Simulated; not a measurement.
# Ag2AsI: what a guessed cell relaxes into, part 2 of 3

Where does this trial cell of Ag2AsI go when cell and atoms are let free?

DFT PBE, scalar-relativistic, plane waves, PAW. Earlier steps stand in the parts before.

### Step 4. Relaxation on the finer mesh

The end of the coarse run is the new start.

input.yaml

```yaml
crystal:
  lattice:
    - [4.1080730915, 0.0, 0.0]
    - [0.0, 4.1080730915, 0.0]
    - [0.0, 0.0, 29.93351584]
  atoms:
    - { symbol: Ag, position: [0.0, 0.0, 0.3069023126] }
    - { symbol: Ag, position: [0.5, 0.5, 0.3069023126] }
    - { symbol: As, position: [0.0, 0.5, 0.3632315803] }
    - { symbol: I, position: [0.5, 0.0, 0.23364684] }
  periodic: [true, true, false]
basis:
  ecutwfc: 420
kpoints:
  mp_grid: { grid: [12, 12, 1] }
hamiltonian:
  xc: pbe
scf:
  occupations: { method: gaussian, width: 0.1 }
output:
  forces: true
  stress: true
  eigenvalues: true
relax:
  adjacent_minimum: "off"
  f_tol: 0.01
  max_steps: 80
  cell: { stress_2d_tol: 0.02 }
```

Run with:

```
> dft run input.yaml --threads 1 --pin off --max-ram 2048MiB --backend cpu --events-out ev --progress --plain --runs-dir out
```

What it wrote:

```text
Warning: crystal.periodic: the lattice vector that does not repeat stood 0.000° off the slab's normal, 29.934 Å along it as the deck builds it. The run solves the slab on a vector along the normal, 31.558 Å long, with every atom where it was (on the deck's vector they left 26.05 Å outside them, and the widest stretch free of ions among them is 2.19 Å). A fractional position that the run reports is one of the run's cell, which starts as this one, and not of the deck's: it goes into a deck with that cell's vectors. The slab on that cell runs as it stands in a deck that lists each atom with its symbol and moment, types crystal.periodic and leaves out crystal.checkpoint, crystal.saddle_side, crystal.structure_sha256, crystal.space_group, crystal.setting, crystal.reduce_to_primitive, crystal.supercell, crystal.defects and each atom's wyckoff. Where those keys changed the vectors of the plane, lay the indices of each lattice_plane and lattice_line anew on these rows. Along the normal they count this vector already. An outside_sphere can name other atoms there (type this run's as sites). In the order of the run's atom list the slab is: crystal.lattice: [[4.1080730915, 0.0, 0.0], [0.0, 4.1080730915, 0.0], [0.0, 0.0, 31.557853752784673]]; position: [0.0, 0.0, 0.2911055139399047]; position: [0.5, 0.5, 0.2911055139399047]; position: [0.0, 0.5, 0.3445354157374807]; position: [0.5, 0.0, 0.22162062860465612];
Warning: RAYON_NUM_THREADS=1 ignored (pool sized by the plan → 1); use --threads N
crystal.periodic: the lattice vector that does not repeat stood 0.000° off the slab's normal, 29.934 Å along it as the deck builds it. The run solves the slab on a vector along the normal, 31.558 Å long, with every atom where it was (on the deck's vector they left 26.05 Å outside them, and the widest stretch free of ions among them is 2.19 Å). A fractional position that the run reports is one of the run's cell, which starts as this one, and not of the deck's: it goes into a deck with that cell's vectors. The slab on that cell runs as it stands in a deck that lists each atom with its symbol and moment, types crystal.periodic and leaves out crystal.checkpoint, crystal.saddle_side, crystal.structure_sha256, crystal.space_group, crystal.setting, crystal.reduce_to_primitive, crystal.supercell, crystal.defects and each atom's wyckoff. Where those keys changed the vectors of the plane, lay the indices of each lattice_plane and lattice_line anew on these rows. Along the normal they count this vector already. An outside_sphere can name other atoms there (type this run's as sites). In the order of the run's atom list the slab is: crystal.lattice: [[4.1080730915, 0.0, 0.0], [0.0, 4.1080730915, 0.0], [0.0, 0.0, 31.557853752784673]]; position: [0.0, 0.0, 0.2911055139399047]; position: [0.5, 0.5, 0.2911055139399047]; position: [0.0, 0.5, 0.3445354157374807]; position: [0.5, 0.0, 0.22162062860465612];
[... 10 set-up lines as earlier in the session ...]
Crystal: 4 atoms, lattice volume = 532.579 Å³
Basis set: ecut = 420 eV, 10417 PW (Γ), exchange–correlation on 60×60×432 points (8 copies of the dense FFT grid, shifted against one another)
Bands: 42, of which v1, the nominal top of the filled ones, is band 35 counted from 1 (34 counted from 0)
[... 1 set-up line as earlier in the session ...]
Space group: P4mm (ITA 99), of the structure as read, at distance tolerance 8.1e-5 Å
k-points: 28 of 144
[... 10 set-up lines as earlier in the session ...]
SCF iter   1: F=—  HF=-27549.328917 eV  |F-HF|=—  |Δ(HF+E_count)|=         —  Δρ=1.72e-3  dr2=1.04e-1  ethr=1.77e-3  ⟨swp⟩=15.8  Hψ=7436  notcnv=0  defer=25
preconditioner: auto → LDOS  [insulator: Δε(μ)=0.154 eV  Ē_g=8.718 eV  σ=0.100 eV  W_gap=0.72  n_scr=70 (ndim 8)  ℏωp=9.4 eV  f_vac=0.773  D(μ)=1.56/eV (n_scr^D=6)  ε∞_Penn≈2.2  β→1.0]
SCF iter   2: F=—  HF=-27549.324375 eV  |F-HF|=—  |Δ(HF+E_count)|=   4.54e-3  Δρ=9.34e-4  dr2=9.54e-3  ethr=1.49e-4  ⟨swp⟩=4.0  Hψ=2920  notcnv=0  defer=52
SCF iter   3: F=—  HF=-27549.323182 eV  |F-HF|=—  |Δ(HF+E_count)|=   1.19e-3  Δρ=3.61e-4  dr2=1.75e-3  ethr=1.36e-5  ⟨swp⟩=3.2  Hψ=2419  notcnv=0  defer=52
SCF iter   4: F=—  HF=-27549.322900 eV  |F-HF|=—  |Δ(HF+E_count)|=   2.83e-4  Δρ=7.44e-5  dr2=1.07e-4  ethr=2.50e-6  ⟨swp⟩=2.8  Hψ=1919  notcnv=0  defer=52
SCF iter   5: F=—  HF=-27549.322882 eV  |F-HF|=—  |Δ(HF+E_count)|=   1.77e-5  Δρ=2.55e-5  dr2=1.02e-5  ethr=1.52e-7  ⟨swp⟩=3.9  Hψ=2581  notcnv=0  defer=52
SCF iter   6: F=—  HF=-27549.323085 eV  |F-HF|=—  |Δ(HF+E_count)|=   2.03e-4  Δρ=1.45e-5  dr2=2.08e-6  ethr=1.45e-8  ⟨swp⟩=2.9  Hψ=2187  notcnv=0  defer=52
SCF iter   7: F=—  HF=-27549.323085 eV  |F-HF|=—  |Δ(HF+E_count)|=   3.22e-7  Δρ=4.68e-6  dr2=1.77e-7  ethr=2.97e-9  ⟨swp⟩=3.0  Hψ=2244  notcnv=0  defer=52
iter 8 did not close the SCF: its close was put off until two iterations running show no level that it waits for move by more than its bar (scf_convergence_deferred on its scf_iter line)
SCF iter   8: F=-27549.323086 eV  HF=-27549.323085 eV  |F-HF|=7.00e-8  |Δ(HF+E_count)|=   1.55e-7  Δρ=1.43e-6  dr2=9.64e-9  ethr=1.43e-10  ⟨swp⟩=22.1  Hψ=7028  notcnv=0
iter 9 did not close the SCF: its close was put off until two iterations running show no level that it waits for move by more than its bar (scf_convergence_deferred on its scf_iter line)
SCF iter   9: F=-27549.323086 eV  HF=-27549.323085 eV  |F-HF|=1.63e-8  |Δ(HF+E_count)|=   5.82e-8  Δρ=3.53e-7  dr2=4.05e-10  ethr=1.38e-11  ⟨swp⟩=6.6  Hψ=4572  notcnv=0
SCF iter  10: F=-27549.323086 eV  HF=-27549.323086 eV  |F-HF|=1.78e-9  |Δ(HF+E_count)|=   1.44e-8  Δρ=7.94e-8  dr2=1.98e-11  ethr=1.00e-12  ⟨swp⟩=5.5  Hψ=3758  notcnv=0
SCF 1 converged in 10 iterations: F = -27549.323086 eV  dr2 = 1.98e-11
relax step   1: F+E_penalty+E_count = -27549.32308552 eV  Δ(F+E_penalty+E_count) = +0.000e0 eV  max|allowed force component| = 9.677e-2 eV/Å  Δτ_max = 0.0000 Å  P = -0.338 N/m  Ω = 532.579 Å³  fix = [c, alpha, beta]  reactions: c +0.000 N/m  (10 SCF iters, dr2 threshold 1.00e-7 eV, accepted)
Crystal: 4 atoms, lattice volume = 529.489 Å³
Basis set: ecut = 420 eV, 10369 PW (Γ), exchange–correlation on 60×60×432 points (8 copies of the dense FFT grid, shifted against one another)
Initial density: handed on by an earlier stage of this run
Initial wavefunctions: those handed on with the density
iter 1 solved again at ethr=2.28e-6 eV; its pass at ethr=3.10e-3 eV (dr2=1.60e-3 eV) is discarded
SCF iter   1: F=—  HF=-27549.324912 eV  |F-HF|=—  |Δ(HF+E_count)|=         —  Δρ=4.00e-4  dr2=1.84e-3  ethr=2.28e-6  ⟨swp⟩=3.0  Hψ=6135  notcnv=0
preconditioner: auto → LDOS  [insulator: Δε(μ)=0.158 eV  Ē_g=8.812 eV  σ=0.100 eV  W_gap=0.73  n_scr=70 (ndim 8)  ℏωp=9.4 eV  f_vac=0.773  D(μ)=1.44/eV (n_scr^D=6)  ε∞_Penn≈2.1  β→1.0]
SCF iter   2: F=—  HF=-27549.324686 eV  |F-HF|=—  |Δ(HF+E_count)|=   2.26e-4  Δρ=2.54e-4  dr2=2.83e-4  ethr=2.28e-6  ⟨swp⟩=3.1  Hψ=2359  notcnv=0
SCF iter   3: F=—  HF=-27549.324849 eV  |F-HF|=—  |Δ(HF+E_count)|=   1.62e-4  Δρ=1.05e-4  dr2=6.56e-5  ethr=4.04e-7  ⟨swp⟩=3.1  Hψ=2521  notcnv=0
SCF iter   4: F=—  HF=-27549.324834 eV  |F-HF|=—  |Δ(HF+E_count)|=   1.44e-5  Δρ=2.08e-5  dr2=2.97e-6  ethr=9.37e-8  ⟨swp⟩=3.2  Hψ=2281  notcnv=0
iter 5 did not close the SCF: its close was put off until two iterations running show no level that it waits for move by more than its bar (scf_convergence_deferred on its scf_iter line)
SCF iter   5: F=-27549.324834 eV  HF=-27549.324834 eV  |F-HF|=2.87e-7  |Δ(HF+E_count)|=   4.95e-8  Δρ=4.05e-6  dr2=1.31e-7  ethr=5.71e-10  ⟨swp⟩=14.9  Hψ=7107  notcnv=0
iter 6 did not close the SCF: its close was put off until two iterations running show no level that it waits for move by more than its bar (scf_convergence_deferred on its scf_iter line)
SCF iter   6: F=-27549.324835 eV  HF=-27549.324834 eV  |F-HF|=6.87e-8  |Δ(HF+E_count)|=   2.78e-7  Δρ=1.52e-6  dr2=1.04e-8  ethr=1.87e-10  ⟨swp⟩=6.2  Hψ=4882  notcnv=0
SCF iter   7: F=-27549.324835 eV  HF=-27549.324834 eV  |F-HF|=7.21e-9  |Δ(HF+E_count)|=   6.41e-8  Δρ=3.35e-7  dr2=9.54e-10  ethr=1.49e-11  ⟨swp⟩=5.1  Hψ=4061  notcnv=0
SCF 2 converged in 7 iterations: F = -27549.324835 eV  dr2 = 9.54e-10
relax step   2: F+E_penalty+E_count = -27549.32483451 eV  Δ(F+E_penalty+E_count) = -1.749e-3 eV  max|allowed force component| = 3.378e-2 eV/Å  Δτ_max = 0.0099 Å  P = -0.049 N/m  Ω = 529.489 Å³  energy of the carried Pulay correction = +1.342e-4 eV  fix = [c, alpha, beta]  reactions: c -0.000 N/m  (7 SCF iters, dr2 threshold 4.00e-7 eV, accepted)
Crystal: 4 atoms, lattice volume = 527.831 Å³
Basis set: ecut = 420 eV, 10329 PW (Γ), exchange–correlation on 60×60×432 points (8 copies of the dense FFT grid, shifted against one another)
iter 1 solved again at ethr=5.79e-7 eV; its pass at ethr=3.10e-3 eV (dr2=4.05e-4 eV) is discarded
SCF iter   1: F=—  HF=-27549.325087 eV  |F-HF|=—  |Δ(HF+E_count)|=         —  Δρ=1.47e-4  dr2=3.88e-4  ethr=5.79e-7  ⟨swp⟩=3.0  Hψ=6184  notcnv=0
preconditioner: auto → LDOS  [insulator: Δε(μ)=0.167 eV  Ē_g=8.822 eV  σ=0.100 eV  W_gap=0.76  n_scr=70 (ndim 8)  ℏωp=9.4 eV  f_vac=0.772  D(μ)=1.33/eV (n_scr^D=6)  ε∞_Penn≈2.1  β→1.0]
SCF iter   2: F=—  HF=-27549.325065 eV  |F-HF|=—  |Δ(HF+E_count)|=   2.20e-5  Δρ=7.07e-5  dr2=1.55e-4  ethr=5.54e-7  ⟨swp⟩=2.9  Hψ=1695  notcnv=0
SCF iter   3: F=—  HF=-27549.325051 eV  |F-HF|=—  |Δ(HF+E_count)|=   1.37e-5  Δρ=2.01e-5  dr2=4.80e-6  ethr=2.21e-7  ⟨swp⟩=3.1  Hψ=1892  notcnv=0
SCF iter   4: F=—  HF=-27549.325248 eV  |F-HF|=—  |Δ(HF+E_count)|=   1.97e-4  Δρ=4.17e-6  dr2=9.27e-8  ethr=6.85e-9  ⟨swp⟩=3.4  Hψ=2233  notcnv=0
iter 5 did not close the SCF: its close was put off until two iterations running show no level that it waits for move by more than its bar (scf_convergence_deferred on its scf_iter line)
SCF iter   5: F=-27549.325248 eV  HF=-27549.325248 eV  |F-HF|=3.73e-8  |Δ(HF+E_count)|=   9.38e-8  Δρ=9.68e-7  dr2=1.32e-8  ethr=1.02e-10  ⟨swp⟩=13.6  Hψ=6697  notcnv=0
SCF iter   6: F=-27549.325248 eV  HF=-27549.325248 eV  |F-HF|=1.13e-8  |Δ(HF+E_count)|=   3.47e-8  Δρ=3.79e-7  dr2=1.18e-9  ethr=1.88e-11  ⟨swp⟩=5.5  Hψ=4568  notcnv=0
SCF 3 converged in 6 iterations: F = -27549.325248 eV  dr2 = 1.18e-9
relax step   3: F+E_penalty+E_count = -27549.32524784 eV  Δ(F+E_penalty+E_count) = -4.133e-4 eV  max|allowed force component| = 1.039e-2 eV/Å  Δτ_max = 0.0063 Å  P = -0.022 N/m  Ω = 527.831 Å³  energy of the carried Pulay correction = +2.065e-4 eV  fix = [c, alpha, beta]  reactions: c -0.000 N/m  (6 SCF iters, dr2 threshold 7.13e-8 eV, accepted)
Crystal: 4 atoms, lattice volume = 526.970 Å³
Basis set: ecut = 420 eV, 10289 PW (Γ), exchange–correlation on 60×60×432 points (8 copies of the dense FFT grid, shifted against one another)
iter 1 solved again at ethr=7.76e-8 eV; its pass at ethr=3.10e-3 eV (dr2=5.43e-5 eV) is discarded
SCF iter   1: F=—  HF=-27549.325124 eV  |F-HF|=—  |Δ(HF+E_count)|=         —  Δρ=6.42e-5  dr2=5.14e-5  ethr=7.76e-8  ⟨swp⟩=3.8  Hψ=6286  notcnv=0
preconditioner: auto → LDOS  [insulator: Δε(μ)=0.171 eV  Ē_g=8.822 eV  σ=0.100 eV  W_gap=0.77  n_scr=70 (ndim 8)  ℏωp=9.4 eV  f_vac=0.772  D(μ)=1.30/eV (n_scr^D=6)  ε∞_Penn≈2.1  β→1.0]
SCF iter   2: F=—  HF=-27549.325138 eV  |F-HF|=—  |Δ(HF+E_count)|=   1.37e-5  Δρ=3.11e-5  dr2=1.93e-5  ethr=7.34e-8  ⟨swp⟩=2.2  Hψ=1666  notcnv=0
SCF iter   3: F=—  HF=-27549.325132 eV  |F-HF|=—  |Δ(HF+E_count)|=   6.06e-6  Δρ=8.74e-6  dr2=5.32e-7  ethr=2.75e-8  ⟨swp⟩=2.8  Hψ=1821  notcnv=0
SCF iter   4: F=—  HF=-27549.325325 eV  |F-HF|=—  |Δ(HF+E_count)|=   1.93e-4  Δρ=2.09e-6  dr2=1.83e-8  ethr=7.60e-10  ⟨swp⟩=3.3  Hψ=2118  notcnv=0
iter 5 did not close the SCF: its close was put off until two iterations running show no level that it waits for move by more than its bar (scf_convergence_deferred on its scf_iter line)
SCF iter   5: F=-27549.325325 eV  HF=-27549.325325 eV  |F-HF|=1.49e-8  |Δ(HF+E_count)|=   3.55e-8  Δρ=4.62e-7  dr2=3.08e-9  ethr=9.63e-12  ⟨swp⟩=12.8  Hψ=6664  notcnv=0
iter 6 did not close the SCF: its close was put off until two iterations running show no level that it waits for move by more than its bar (scf_convergence_deferred on its scf_iter line)
SCF iter   6: F=-27549.325325 eV  HF=-27549.325325 eV  |F-HF|=3.90e-9  |Δ(HF+E_count)|=   1.33e-8  Δρ=1.61e-7  dr2=2.10e-10  ethr=4.39e-12  ⟨swp⟩=5.2  Hψ=4872  notcnv=0
SCF iter   7: F=-27549.325325 eV  HF=-27549.325325 eV  |F-HF|=1.50e-9  |Δ(HF+E_count)|=   2.53e-9  Δρ=5.55e-8  dr2=1.93e-11  ethr=1.00e-12  ⟨swp⟩=3.2  Hψ=4098  notcnv=0
SCF 4 converged in 7 iterations: F = -27549.325325 eV  dr2 = 1.93e-11
relax step   4: F+E_penalty+E_count = -27549.32532488 eV  Δ(F+E_penalty+E_count) = -7.703e-5 eV  max|allowed force component| = 1.200e-3 eV/Å  Δτ_max = 0.0029 Å  P = -0.001 N/m  Ω = 526.970 Å³  energy of the carried Pulay correction = +2.442e-4 eV  fix = [c, alpha, beta]  reactions: c -0.000 N/m  (7 SCF iters, dr2 threshold 6.74e-9 eV, accepted)
Initial wavefunctions: pseudopotential atomic-orbital guess (no wavefunctions were taken with the density)
iter 1 solved again at ethr=2.63e-6 eV; its pass at ethr=3.10e-3 eV (dr2=1.84e-3 eV) is discarded
SCF iter   1: F=—  HF=-27549.324880 eV  |F-HF|=—  |Δ(HF+E_count)|=         —  Δρ=9.04e-6  dr2=9.60e-8  ethr=2.63e-6  ⟨swp⟩=5.1  Hψ=11381  notcnv=0
eigensolver tolerance schedule: the retry pair's looser diagonalisation over-reported the residual by 19156.95 of it (diagonalisation noise at an unbounded share of the residual, at the tolerance the schedule requests for it); recorded, not acted on — ethr = c·dr2/N_el stays at c = 1.0e-1
preconditioner: auto → LDOS  [insulator: Δε(μ)=0.171 eV  Ē_g=8.823 eV  σ=0.100 eV  W_gap=0.77  n_scr=70 (ndim 8)  ℏωp=9.4 eV  f_vac=0.772  D(μ)=1.31/eV (n_scr^D=6)  ε∞_Penn≈2.1  β→1.0]
SCF iter   2: F=—  HF=-27549.325074 eV  |F-HF|=—  |Δ(HF+E_count)|=   1.94e-4  Δρ=5.19e-6  dr2=1.54e-7  ethr=1.37e-10  ⟨swp⟩=6.3  Hψ=4519  notcnv=0
SCF iter   3: F=—  HF=-27549.325074 eV  |F-HF|=—  |Δ(HF+E_count)|=   4.27e-8  Δρ=1.87e-6  dr2=2.22e-8  ethr=1.37e-10  ⟨swp⟩=2.7  Hψ=2327  notcnv=0
SCF iter   4: F=—  HF=-27549.325074 eV  |F-HF|=—  |Δ(HF+E_count)|=   1.83e-9  Δρ=3.63e-7  dr2=7.97e-10  ethr=3.17e-11  ⟨swp⟩=3.0  Hψ=2447  notcnv=0
SCF iter   5: F=—  HF=-27549.325074 eV  |F-HF|=—  |Δ(HF+E_count)|=  5.02e-10  Δρ=1.37e-7  dr2=1.49e-10  ethr=1.14e-12  ⟨swp⟩=3.6  Hψ=2768  notcnv=0
SCF iter   6: F=—  HF=-27549.325074 eV  |F-HF|=—  |Δ(HF+E_count)|=  2.95e-10  Δρ=5.54e-8  dr2=1.72e-11  ethr=1.00e-12  ⟨swp⟩=2.0  Hψ=1493  notcnv=0
SCF iter   7: F=-27549.325074 eV  HF=-27549.325074 eV  |F-HF|=1.82e-11  |Δ(HF+E_count)|=  7.64e-11  Δρ=1.47e-8  dr2=1.87e-12  ethr=1.00e-12  ⟨swp⟩=17.3  Hψ=8281  notcnv=0
SCF 5 converged in 7 iterations: F = -27549.325074 eV  dr2 = 1.87e-12
relax step   5: F+E_penalty+E_count = -27549.32507363 eV  Δ(F+E_penalty+E_count) = +2.512e-4 eV  max|allowed force component| = 1.173e-3 eV/Å  Δτ_max = 0.0000 Å  P = +0.000 N/m  Ω = 526.970 Å³  fix = [c, alpha, beta]  reactions: c +0.000 N/m  stress off target by 4.23e-5 N/m on what of the cell is left free  SCF on the basis re-selected at this cell (its energy is not comparable with the rows above)  (7 SCF iters)
basis re-selected at this cell: Δ(F+E_penalty+E_count) = +2.512e-4 eV, ΔP = +0.001 N/m vs the last step (what re-selecting the basis moved, of the pressure what is left beyond the Pulay correction that the steps carried, after the strain that the cell walked since its last selection, with what the two solves' SCF thresholds leave and, on support functions, any second-order correction that the steps lacked; it is no measure of the basis error at this ecutwfc). This SCF's stress stands 4.23e-5 N/m from its target on what of the cell is left free (relax.cell.stress_2d_tol is 2.00e-2 N/m) and its largest allowed force component is 1.17e-3 eV/Å (relax.f_tol is 1.00e-2 eV/Å): within both
SCF converged after 7 iterations
Free energy (F): -27549.325074 eV
Harris-Foulkes:  -27549.325074 eV  (|F-HF|=1.82e-11)
Internal energy: -27549.318532 eV  (E = F + TS)
E sigma→0 (E₀):  -27549.321803 eV
Entropy (-TS):   -0.006542 eV (-1.636 meV/atom)
Fermi energy:    -5.619638 eV
--- Per-component energies (eV) ---
  E_band       = -2351.956103
  E_kinetic    = 1342.472510
  E_local      = -176575.643316  (includes V_loc(G=0)·N_el)
  E_nonlocal   = -601.427343
  E_hartree    = 87581.145213
  E_xc         = -574.360202
  E_vxc        = -673.889983  (∫ρ·V_xc dr)
  E_paw        = -14454.455824  (= ΣΔE_a)
  E_vpaw       = -1005.759232  (= ΣTr[D̂ρ^β])
  E_aug_tail   = 0.000672  (compensation charges beyond the density's cutoff)
  E_ewald      = 75732.949759
  E_smearing   = -0.006542  (= −TS)
  E_closure    = 0.000000  (closes the sum)
  Σ components = -27549.325074   (vs F -27549.325074, Δ=0.00e0)
--- Forces (eV/Å), atoms counted from 1 ---
  atom   1  Ag    -0.00000000     0.00000000    -0.00088568
  atom   2  Ag     0.00000000     0.00000000    -0.00088568
  atom   3  As    -0.00000000     0.00000000     0.00059771
  atom   4  I     -0.00000000     0.00000000     0.00117293
  max |Σ_I F_I| component: 7.29e-7 eV/Å
--- 2D stress c σ (N/m, compression-positive) ---
        0.000042       0.000000      -0.000000
        0.000000       0.000042      -0.000000
       -0.000000      -0.000000       0.000000
  P = ½ c Tr σ = 0.0000 N/m
--- Band table (eV; the first three rows and the last of 28) ---
  k-point 0: bands = ["-97.0456", "-97.0342", "-60.6077", "-60.6077", "-60.5225", "-60.5074", "-60.4383", "-60.4383", "-49.9133", "-49.9008", "-49.9008", "-49.8641", "-49.8622", "-40.9098", "-40.9064", "-40.8327", "-40.8327", "-40.8020", "-17.7607", "-16.0817", "-10.7886", "-10.7343", "-10.6876", "-10.3095", "-10.3095", "-9.0580", "-9.0580", "-8.9654", "-8.6736", "-8.4841", "-7.8477", "-6.3360", "-6.3360", "-6.1117", "-4.5767", "-4.5767", "-3.0349", "-1.1045 (-1.1045°)", "-0.2450 (-0.2798°)", "-0.0666", "-0.0077", "0.6459"]
  k-point 1: bands = ["-97.0454", "-97.0344", "-60.6072", "-60.6071", "-60.5223", "-60.5077", "-60.4390", "-60.4389", "-49.9133", "-49.9008", "-49.9008", "-49.8640", "-49.8622", "-40.9098", "-40.9064", "-40.8327", "-40.8327", "-40.8020", "-17.7440", "-16.0626", "-10.7502", "-10.6922", "-10.6615", "-10.3053", "-10.2869", "-9.1054", "-9.0797", "-8.9800", "-8.6446", "-8.5137", "-7.9490", "-6.5481", "-6.2787", "-6.0998", "-4.8371", "-4.5474", "-2.8842", "-0.9490 (-0.9491°)", "-0.1895 (-0.2203°)", "-0.0933", "-0.0086", "0.6414"]
  k-point 2: bands = ["-97.0448", "-97.0349", "-60.6057", "-60.6055", "-60.5215", "-60.5084", "-60.4408", "-60.4406", "-49.9132", "-49.9008", "-49.9008", "-49.8639", "-49.8622", "-40.9097", "-40.9064", "-40.8327", "-40.8327", "-40.8019", "-17.6976", "-16.0097", "-10.6405", "-10.5841", "-10.5680", "-10.2875", "-10.2204", "-9.1940", "-9.1430", "-9.0453", "-8.6310", "-8.5664", "-8.2046", "-7.0539", "-6.1472", "-6.0904", "-5.3393", "-4.4686", "-2.5898", "-0.9963 (-0.9964°)", "-0.1952 (-0.1957°)", "-0.0272 (-0.0533°)", "0.1327", "0.8199"]
  k-point 27: bands = ["-97.0399", "-97.0399", "-60.6458", "-60.5522", "-60.5149", "-60.5149", "-60.4946", "-60.4024", "-49.9127", "-49.9009", "-49.9009", "-49.8626", "-49.8626", "-40.9087", "-40.9067", "-40.8329", "-40.8329", "-40.8014", "-17.2604", "-15.5212", "-10.5726", "-10.5726", "-10.1290", "-9.7088", "-9.7088", "-9.6074", "-9.3478", "-9.3478", "-8.9330", "-8.7100", "-7.6859", "-7.6859", "-7.2894", "-6.5554", "-6.5554", "-6.5310", "-2.3034", "-1.3097", "-1.3097", "-0.7288", "1.7623", "1.7985"]
  ° read free of the cell's end (the report's vacuum.weakly_bound_levels)
--- Relaxed structure (4 steps of the walk, 4 accepted, 1 SCFs on fresh bases) ---
  F+E_penalty+E_count = -27549.32507363 eV   max|allowed force component| = 1.173e-3 eV/Å   (the final SCF, on the basis selected at the relaxed cell)
  cell:  # Å, volume = 526.9696 Å³
    - [4.086382898005332, 9.760769414306035e-35, 2.2838876190029844e-128]
    - [9.760769414306035e-35, 4.086382898005332, 0.0]
    - [1.7544622469697797e-127, 0.0, 31.557853752784673]
  atoms:
    - { symbol: Ag, position: [4.8227603417019596e-34, -4.118046071574423e-84, 0.2912030847563658] }
    - { symbol: Ag, position: [0.49999999999999994, 0.49999999999999994, 0.2912030847563658] }
    - { symbol: As, position: [4.811772469269755e-34, 0.49999999999999994, 0.34451536035970526] }
    - { symbol: I, position: [0.49999999999999994, -1.3363823550460978e-51, 0.22144554234950942] }
```

Wall time 5.7 min (1 thread of Arm Neoverse V2, shared host); peak memory 0.92 GiB.

Relaxation path:

| step | energy from step 1 (eV/cell) | largest force component (eV/Å) | area (Å²) |
| --- | --- | --- | --- |
| 1 | 0.0000 | 0.0968 | 16.876 |
| 2 | -0.0017 | 0.0338 | 16.778 |
| 3 | -0.0022 | 0.0104 | 16.726 |
| 4 | -0.0022 | 0.0012 | 16.699 |
| 5 | -0.0020 | 0.0012 | 16.699 |

Step 1 is the start. The plane-wave basis is chosen anew at step 5, where the geometry repeats and the energy can jump. The program itself set the box along c to 31.6 Å, to cut off the images.

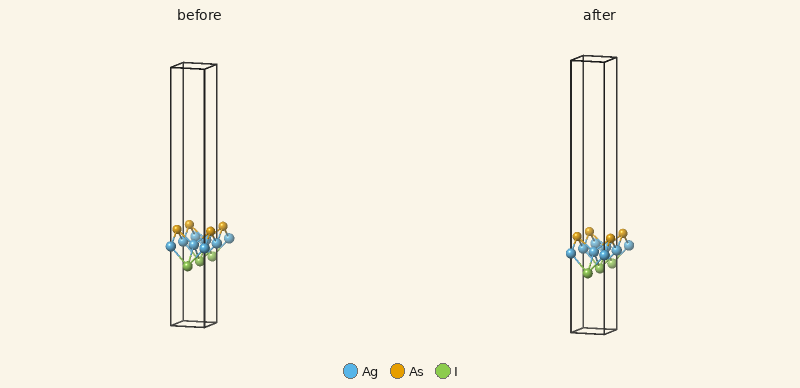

The sheet before (left) and after (right) the relaxation, at one scale.

|  | before | after |
| --- | --- | --- |
| a (Å) | 4.108 | 4.086 |
| b (Å) | 4.108 | 4.086 |
| γ (°) | 90.0 | 90.0 |
| area (Å²/atom) | 4.22 | 4.17 |
| thickness between outermost nuclei (Å) | 3.88 | 3.88 |
| shortest distance (Å) | 2.657 | 2.647 |
| layer group | p4mm (No. 55) | p4mm (No. 55) |

[end of part 2 of 3]
